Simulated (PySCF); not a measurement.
**C8H10Si: density, localisation and related maps**

```xyz
19

C    -2.8061   -0.5650   -0.0542
C    -1.8213   -1.0498   -0.9127
C    -0.4998   -0.6287   -0.7820
C    -0.1276    0.2880    0.2129
C     1.2727    0.7444    0.3987
C     2.2938    0.6730   -0.7483
Si    2.6776   -0.4903    0.6456
C    -1.1313    0.7676    1.0682
C    -2.4520    0.3486    0.9383
H    -3.8424   -0.8937   -0.1595
H    -2.0826   -1.7646   -1.6972
H     0.2512   -1.0266   -1.4689
H     1.3500    1.6506    1.0106
H     2.9177    1.5637   -0.8784
H     1.9328    0.2772   -1.7037
H     2.3516   -1.9279    0.4835
H     3.7893   -0.1740    1.5775
H    -0.8655    1.4857    1.8489
H    -3.2132    0.7432    1.6164
```

Geometry: PBE0-D3(BJ)/def2-SVP.

Method: PBE0/pcSseg-1, SCF density, gas phase, non-relativistic (PySCF).

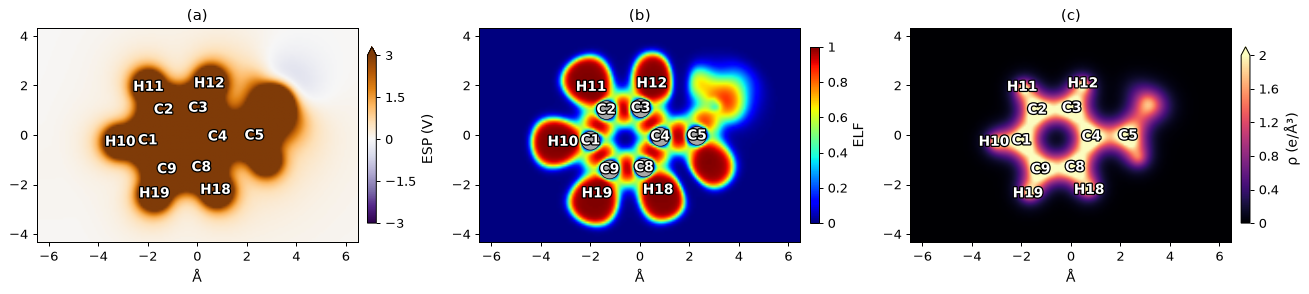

Figure 1. (a) molecular electrostatic potential; (b) ELF; (c) total electron density on the plane of atoms C3, C2 and H11. Grey discs cover the atomic cores in the ELF map.

Interpret the plot.

Answer.
- The plane passes through C and H nuclei.
- C–C (1.39 Å): ρ at the midpoint is about 2.1 e/Å³; the ELF peaks at about 0.95 between the atoms, as expected for localised, covalent bonding.
- C–H (1.09 Å): the density is about 2 e/Å³ at the midpoint; the ELF climbs to about 1 towards the hydrogen, as it does in any bond to H; a covalent bond by its length.
- C–C (1.48 Å): ρ at the midpoint is about 1.7 e/Å³; the ELF peaks at about 0.95 between the atoms (a shared electron pair).
- In this plane, outside the dense part of the molecule, the potential is most negative (−0.4 V) near C6, which lies off the plane.

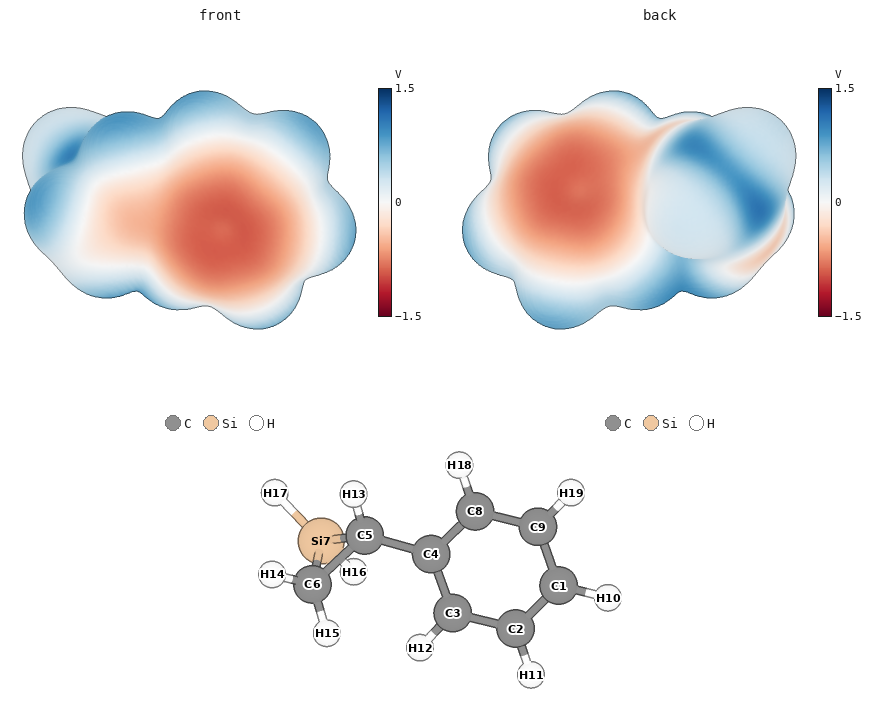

Figure 2. The electrostatic potential painted on the density surface at 0.002 e/bohr³, seen from the front and from behind; red is negative and blue positive. The bare structure is drawn below in the same view.

Which sites attract a positive test charge, and which a negative one?

Answer. A positive charge is drawn to the negative regions and a negative charge to the positive ones. The most negative region (about −0.9 V) lies over the π face of the C atoms, the most positive (about +1.0 V) over Si7.

How polar is the molecule by this calculation?

Answer. Its dipole moment is 0.80 D.

Run time: the PBE0/pcSseg-1 NMR shielding run behind this (19 atoms in its input) took 60 s of wall time on one thread of AMD EPYC 7R43, with a peak memory of 0.91 GiB. The host was shared, so the time is rough.
